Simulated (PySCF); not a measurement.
## Geometry relaxation, with input and output: CH2OSi

System: CH2OSi.
Method: RKS PBE0-D4/def2-TZVP, density fitting (PySCF 2.14.0).

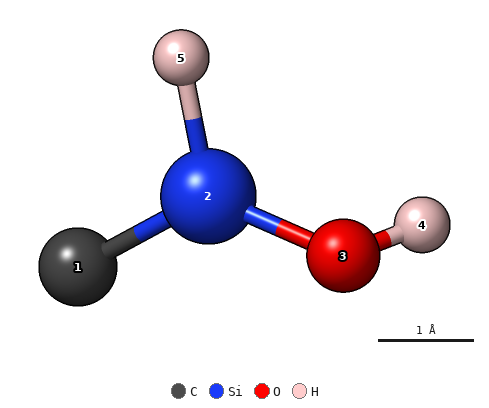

Figure 1. The input geometry (ball-and-stick view, seen at a tilt; atoms are numbered from 1 in the order of the input). Bond lengths as drawn: C–Si 1.80 Å, H–O 0.97 Å, H–Si 1.51 Å and O–Si 1.67 Å.

The input:
```python
import json, numpy as np
from pyscf import gto, scf, dft, mp, cc
EV, BOHR = 27.211386245988, 0.529177210903
mol = gto.M(atom="""
C -0.717686 -0.109050 1.233815
Si 0.414234 0.164976 -0.133131
O 0.915197 -0.798061 -1.408367
H 0.672710 -0.494935 -2.302717
H 1.082064 1.515982 0.004236
""", basis="def2-tzvp", charge=0, spin=0, max_memory=4335, verbose=0)
def mean_field(mol, dm=None):
    mf = dft.RKS(mol, xc="pbe0").density_fit()
    mf.conv_tol = 1e-9; mf.grids.level = 4
    mf.kernel(dm0=dm)
    if not mf.converged: mf = mf.newton().run(mf.mo_coeff, mf.mo_occ)
    assert mf.converged
    return mf
def d4(mol):
    from pyscf.dispersion.dftd4 import DFTD4Dispersion
    real = gto.M(atom=[(mol.atom_pure_symbol(i), mol.atom_coord(i)) for i in range(5)], unit='B', charge=mol.charge, spin=None, basis='def2-svp', verbose=0)
    r = DFTD4Dispersion(real, xc="pbe0", atm=True).get_dispersion(grad=True); return r["energy"], r["gradient"]
def energy_and_gradient(mol, dm=None):
    mf = mean_field(mol, dm); e, g = d4(mol)
    return mf, (mf.e_tot + e) * EV, (mf.nuc_grad_method().kernel()[:5] + g) * EV / BOHR
out = {}
# rational-function steps on a BFGS-updated Hessian; the first Hessian (eV/A^2) comes from GFN2-xTB
H = np.load("h0.npy"); x = mol.atom_coords(unit="A").ravel(); dm = old = None; trust = 0.2; steps = []
for it in range(90):
    mol.set_geom_(x.reshape(-1, 3), unit="A"); mf, e, g = energy_and_gradient(mol, dm); g = g.ravel(); dm = mf.make_rdm1()
    print(f"relax step {it + 1}: E = {e:.6f} eV, largest force component {abs(g).max():.4f} eV/A", flush=True); steps.append([e, x.reshape(-1, 3).tolist(), (-g).reshape(-1, 3).tolist()])
    if abs(g).max() < 0.008: out['converged'] = True; break
    if old is not None:
        s, z = x - old[0], g - old[1]
        if s @ z > 1e-8: H = H + np.outer(z, z) / (s @ z) - np.outer(H @ s, H @ s) / (s @ H @ s)
        trust = max(0.03, trust / 2) if e > old[2] + 1e-4 else min(0.35, trust * 1.3)
    w, V = np.linalg.eigh(H); w = np.maximum(abs(w), 0.08); f = V.T @ g; M = np.diag(np.append(w, 0.0)); M[-1, :-1] = M[:-1, -1] = f
    dx = V @ (-f / (w - np.linalg.eigvalsh(M)[0])); big = np.linalg.norm(dx.reshape(-1, 3), axis=1).max(); dx *= min(1, trust / big)
    old = (x, g, e); x = x + dx
out.update(energy=e, forces=steps[-1][2], positions=steps[-1][1], steps=steps)
out['s2'] = mf.spin_square()[0]; out['nelec'] = mol.nelec
print(f"Total energy {out['energy']:.6f} eV, <S^2> {out['s2']:.4f}")
json.dump(out, open("out.json", "w"), default=float)
```

Command:
```bash
OMP_NUM_THREADS=2 python run.py
```

Output:
```
relax step 1: E = -10983.474053 eV, largest force component 0.9026 eV/A
relax step 2: E = -10983.520279 eV, largest force component 0.4109 eV/A
relax step 3: E = -10983.525686 eV, largest force component 0.1018 eV/A
relax step 4: E = -10983.526604 eV, largest force component 0.1649 eV/A
relax step 5: E = -10983.527632 eV, largest force component 0.1099 eV/A
relax step 6: E = -10983.528677 eV, largest force component 0.0863 eV/A
relax step 7: E = -10983.519241 eV, largest force component 1.0504 eV/A
relax step 8: E = -10983.530454 eV, largest force component 0.1894 eV/A
relax step 9: E = -10983.531357 eV, largest force component 0.0599 eV/A
relax step 10: E = -10983.533204 eV, largest force component 0.4095 eV/A
relax step 11: E = -10983.534220 eV, largest force component 0.1332 eV/A
relax step 12: E = -10983.534486 eV, largest force component 0.1218 eV/A
relax step 13: E = -10983.536272 eV, largest force component 0.0747 eV/A
relax step 14: E = -10983.534942 eV, largest force component 0.4404 eV/A
relax step 15: E = -10983.537622 eV, largest force component 0.0696 eV/A
relax step 16: E = -10983.538307 eV, largest force component 0.0415 eV/A
relax step 17: E = -10983.538884 eV, largest force component 0.1038 eV/A
relax step 18: E = -10983.539333 eV, largest force component 0.0755 eV/A
relax step 19: E = -10983.539728 eV, largest force component 0.0157 eV/A
relax step 20: E = -10983.539906 eV, largest force component 0.1076 eV/A
relax step 21: E = -10983.540061 eV, largest force component 0.0182 eV/A
relax step 22: E = -10983.540142 eV, largest force component 0.0069 eV/A
```

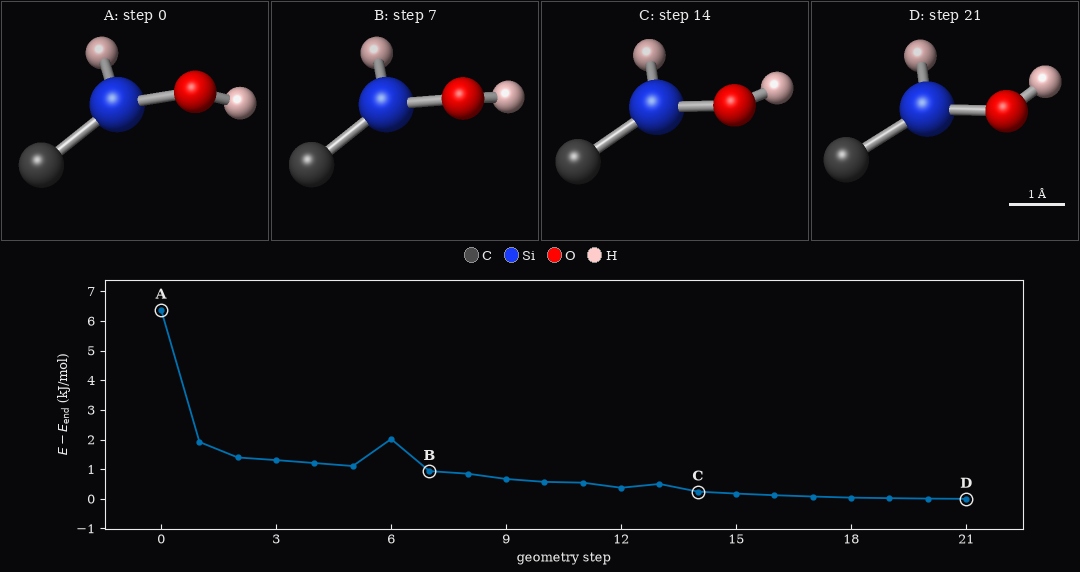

Figure 2. Frames of the relaxation (ball-and-stick view, seen at a tilt) above the curves, on which the letters mark them (the first geometry is step 0 here and step 1 in the log).

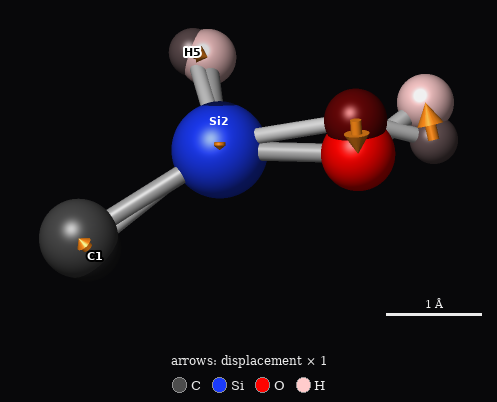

Figure 3. Start (faint) and end (solid) with the displacements as orange arrows, at true length (ball-and-stick view, seen at a tilt). The two geometries are laid on each other by the best rigid fit. The energy falls by 6.38 kJ/mol in 21 geometry steps. The largest force component goes from 0.9 to 0.0069 eV/Å. H4 moves most after the best rigid fit: 0.40 Å. By element the largest moves are H 0.40 Å, O 0.37 Å, C 0.15 Å, Si 0.08 Å. Distances before and after: Si2–O3 1.675 → 1.631 Å, Si2–H5 1.513 → 1.487 Å, C1–Si2 1.796 → 1.780 Å, O3–H4 0.975 → 0.959 Å. Among the angles that change: C1–Si2–H5 110.2° → 113.7°, Si2–O3–H4 116.4° → 118.8°. (Atoms are counted from 1 in the order of the input.)

```
Total energy -10983.540142 eV, <S^2> 0.0000
```

Trajectory as extended XYZ (Å, eV, eV/Å), 22 frames, from step=1 to step=22:
```
5
Properties=species:S:1:pos:R:3:forces:R:3 step=1 energy=-10983.47405
C    -0.7177   -0.1090    1.2338    0.3251   0.0185  -0.4523
Si    0.4142    0.1650   -0.1331    0.2373  -0.3058  -0.3525
O     0.9152   -0.7981   -1.4084   -0.5834   0.9026   0.2643
H     0.6727   -0.4949   -2.3027    0.1960  -0.2188   0.6488
H     1.0821    1.5160    0.0042   -0.1738  -0.3967  -0.1082
5
Properties=species:S:1:pos:R:3:forces:R:3 step=2 energy=-10983.52028
C    -0.7293   -0.1907    1.1822    0.1617   0.0690  -0.1722
Si    0.4336    0.2049   -0.1203   -0.2534  -0.0379   0.4109
O     0.8727   -0.7592   -1.3505    0.0209  -0.1823  -0.1743
H     0.6706   -0.4845   -2.2455    0.0271  -0.0242  -0.1117
H     1.1250    1.5079   -0.0717    0.0440   0.1748   0.0467
5
Properties=species:S:1:pos:R:3:forces:R:3 step=3 energy=-10983.52569
C    -0.6777   -0.0520    1.2248   -0.0815  -0.0323   0.0954
Si    0.4381    0.1934   -0.1305    0.1018   0.0813  -0.0525
O     0.8188   -0.8150   -1.3539   -0.0259  -0.0001  -0.0261
H     0.6445   -0.5526   -2.2602    0.0248  -0.0029   0.0094
H     1.1533    1.4989   -0.0899   -0.0195  -0.0465  -0.0265
5
Properties=species:S:1:pos:R:3:forces:R:3 step=4 energy=-10983.52660
C    -0.6795   -0.0580    1.2303   -0.0291  -0.0095   0.0436
Si    0.4409    0.2040   -0.1239    0.1023  -0.0400  -0.1649
O     0.7994   -0.8225   -1.3466   -0.0662   0.0979   0.0625
H     0.6391   -0.5568   -2.2555    0.0265  -0.0032   0.0610
H     1.1743    1.4997   -0.1174   -0.0336  -0.0453  -0.0024
5
Properties=species:S:1:pos:R:3:forces:R:3 step=5 energy=-10983.52763
C    -0.6789   -0.1009    1.2343    0.0392   0.0090  -0.0347
Si    0.4354    0.1979   -0.1232   -0.0522  -0.0473   0.0314
O     0.8059   -0.8097   -1.3507   -0.0381   0.0023  -0.1099
H     0.6700   -0.5310   -2.2605    0.0335  -0.0189   0.1070
H     1.1385    1.5032   -0.1190    0.0176   0.0549   0.0058
5
Properties=species:S:1:pos:R:3:forces:R:3 step=6 energy=-10983.52868
C    -0.6422   -0.1106    1.2618    0.0574   0.0129  -0.0587
Si    0.4371    0.1915   -0.1244   -0.0644  -0.0003   0.0863
O     0.7846   -0.8126   -1.3601   -0.0147  -0.0453  -0.0156
H     0.6627   -0.5196   -2.2649    0.0189   0.0131  -0.0147
H     1.1266    1.5065   -0.1388    0.0025   0.0199   0.0021
5
Properties=species:S:1:pos:R:3:forces:R:3 step=7 energy=-10983.51924
C    -0.5506   -0.0909    1.3479    0.1491   0.0334  -0.2031
Si    0.4269    0.1637   -0.1292   -0.1367   0.1134   0.3301
O     0.6677   -0.8529   -1.3807    0.0549   0.4464  -1.0504
H     0.7096   -0.4620   -2.2801   -0.0187  -0.4605   0.9490
H     1.1082    1.4916   -0.2062   -0.0481  -0.1321  -0.0255
5
Properties=species:S:1:pos:R:3:forces:R:3 step=8 energy=-10983.53045
C    -0.5517   -0.1074    1.3262    0.0714   0.0129  -0.0867
Si    0.4394    0.1848   -0.1278   -0.0503   0.0153   0.0635
O     0.7363   -0.8256   -1.3735   -0.0069  -0.0604   0.1894
H     0.6467   -0.5149   -2.2730    0.0035   0.0712  -0.1638
H     1.0914    1.5211   -0.1978   -0.0182  -0.0378  -0.0025
5
Properties=species:S:1:pos:R:3:forces:R:3 step=9 energy=-10983.53136
C    -0.5661   -0.1029    1.3144   -0.0081  -0.0049   0.0332
Si    0.4326    0.1870   -0.1279    0.0009   0.0418   0.0025
O     0.7388   -0.8268   -1.3662   -0.0046  -0.0529   0.0269
H     0.6712   -0.5118   -2.2684    0.0167   0.0279  -0.0599
H     1.0823    1.5226   -0.1966   -0.0053  -0.0109  -0.0030
5
Properties=species:S:1:pos:R:3:forces:R:3 step=10 energy=-10983.53320
C    -0.4820   -0.1168    1.3784    0.0302   0.0130  -0.0257
Si    0.4194    0.1844   -0.1287   -0.0263   0.0844   0.0890
O     0.6900   -0.8319   -1.3719    0.0055   0.0789  -0.4095
H     0.7048   -0.4824   -2.2726    0.0132  -0.1308   0.3389
H     1.0117    1.5442   -0.2617   -0.0227  -0.0444   0.0079
5
Properties=species:S:1:pos:R:3:forces:R:3 step=11 energy=-10983.53422
C    -0.4529   -0.1096    1.3961    0.0599   0.0136  -0.0875
Si    0.4254    0.1821   -0.1286   -0.0747  -0.1026   0.0577
O     0.6696   -0.8286   -1.3880   -0.0259   0.1019  -0.0884
H     0.6737   -0.4687   -2.2804    0.0197  -0.0565   0.1332
H     1.0261    1.5328   -0.2530    0.0215   0.0445  -0.0144
5
Properties=species:S:1:pos:R:3:forces:R:3 step=12 energy=-10983.53449
C    -0.4206   -0.1022    1.4171    0.0680   0.0169  -0.1022
Si    0.4226    0.1874   -0.1287   -0.0184   0.1099   0.0831
O     0.6781   -0.8334   -1.3741   -0.0189  -0.0466   0.1024
H     0.6868   -0.4912   -2.2681    0.0198   0.0424  -0.0988
H     0.9766    1.5649   -0.2956   -0.0501  -0.1218   0.0160
5
Properties=species:S:1:pos:R:3:forces:R:3 step=13 energy=-10983.53627
C    -0.4092   -0.0943    1.4235    0.0043  -0.0030   0.0129
Si    0.4148    0.1880   -0.1277    0.0088   0.0426  -0.0132
O     0.6636   -0.8307   -1.3766   -0.0108   0.0282  -0.0747
H     0.7145   -0.4734   -2.2670    0.0135  -0.0303   0.0709
H     0.9604    1.5629   -0.2965   -0.0153  -0.0367   0.0044
5
Properties=species:S:1:pos:R:3:forces:R:3 step=14 energy=-10983.53494
C    -0.3204   -0.1015    1.4813    0.0871   0.0237  -0.1870
Si    0.4058    0.1824   -0.1272   -0.0667  -0.0118   0.1667
O     0.6218   -0.8303   -1.3886    0.0400   0.2122  -0.4232
H     0.7436   -0.4459   -2.2697   -0.0476  -0.2022   0.4404
H     0.8999    1.5709   -0.3333   -0.0117  -0.0219   0.0028
5
Properties=species:S:1:pos:R:3:forces:R:3 step=15 energy=-10983.53762
C    -0.3539   -0.1037    1.4527   -0.0104  -0.0070   0.0332
Si    0.4077    0.1895   -0.1269    0.0006  -0.0120  -0.0106
O     0.6515   -0.8224   -1.3810   -0.0062   0.0010  -0.0696
H     0.7486   -0.4584   -2.2642    0.0080  -0.0175   0.0526
H     0.9075    1.5749   -0.3129    0.0090   0.0361  -0.0053
5
Properties=species:S:1:pos:R:3:forces:R:3 step=16 energy=-10983.53831
C    -0.3165   -0.1047    1.4713    0.0034   0.0009   0.0063
Si    0.4080    0.1936   -0.1262    0.0071   0.0319  -0.0018
O     0.6474   -0.8234   -1.3778   -0.0050   0.0081  -0.0415
H     0.7658   -0.4597   -2.2581    0.0072  -0.0115   0.0337
H     0.8727    1.5918   -0.3361   -0.0117  -0.0288   0.0031
5
Properties=species:S:1:pos:R:3:forces:R:3 step=17 energy=-10983.53888
C    -0.2415   -0.1108    1.5083    0.0414   0.0177  -0.1031
Si    0.4038    0.1923   -0.1270   -0.0145   0.0240   0.0750
O     0.6256   -0.8234   -1.3843    0.0056   0.0557  -0.0861
H     0.7946   -0.4518   -2.2547   -0.0119  -0.0441   0.1038
H     0.8151    1.6038   -0.3679   -0.0199  -0.0530   0.0098
5
Properties=species:S:1:pos:R:3:forces:R:3 step=18 energy=-10983.53933
C    -0.2416   -0.1062    1.5037    0.0064   0.0033  -0.0118
Si    0.4044    0.1943   -0.1275    0.0070   0.0032  -0.0045
O     0.6277   -0.8224   -1.3836    0.0040   0.0482  -0.0624
H     0.8041   -0.4519   -2.2523   -0.0076  -0.0337   0.0755
H     0.8134    1.6048   -0.3666   -0.0091  -0.0207   0.0025
5
Properties=species:S:1:pos:R:3:forces:R:3 step=19 energy=-10983.53973
C    -0.2061   -0.1122    1.5133    0.0037   0.0007  -0.0121
Si    0.4043    0.1935   -0.1302    0.0031  -0.0083   0.0093
O     0.6254   -0.8168   -1.3911   -0.0126  -0.0032   0.0157
H     0.8237   -0.4456   -2.2527    0.0088   0.0057  -0.0112
H     0.7831    1.6099   -0.3745   -0.0024   0.0054  -0.0021
5
Properties=species:S:1:pos:R:3:forces:R:3 step=20 energy=-10983.53991
C    -0.1694   -0.1144    1.5250   -0.0013  -0.0008   0.0009
Si    0.4002    0.1933   -0.1322    0.0115   0.0308   0.0002
O     0.6163   -0.8171   -1.3935    0.0234   0.0386  -0.1076
H     0.8519   -0.4453   -2.2481   -0.0243  -0.0450   0.1010
H     0.7410    1.6183   -0.3925   -0.0088  -0.0235   0.0053
5
Properties=species:S:1:pos:R:3:forces:R:3 step=21 energy=-10983.54006
C    -0.1578   -0.1199    1.5266    0.0031   0.0019  -0.0091
Si    0.4039    0.1946   -0.1327    0.0051   0.0078  -0.0013
O     0.6161   -0.8140   -1.3968    0.0001   0.0159  -0.0118
H     0.8527   -0.4417   -2.2490   -0.0019  -0.0102   0.0182
H     0.7374    1.6206   -0.3938   -0.0058  -0.0153   0.0038
5
Properties=species:S:1:pos:R:3:forces:R:3 step=22 energy=-10983.54014
C    -0.1419   -0.1237    1.5296    0.0022   0.0011  -0.0069
Si    0.4047    0.1945   -0.1338    0.0005  -0.0013   0.0060
O     0.6148   -0.8118   -1.3997   -0.0016   0.0048  -0.0028
H     0.8630   -0.4405   -2.2487    0.0012  -0.0026   0.0041
H     0.7235    1.6229   -0.3961   -0.0017  -0.0020  -0.0003
```

Summary:

```json
{"quantity": "outcome", "value": "converged"}
{"quantity": "total energy", "value": "−10983.5401 eV"}
{"quantity": "largest force (length of the vector) at the end", "value": "0.007 eV/Å"}
{"quantity": "hardware", "value": "2 threads of Oxide Virtual Turin-like, 27 GiB of memory available, shared host"}
{"quantity": "wall time", "value": "2.6 min (CPU time 4.9 min)"}
{"quantity": "peak memory", "value": "1.1 GiB"}
```
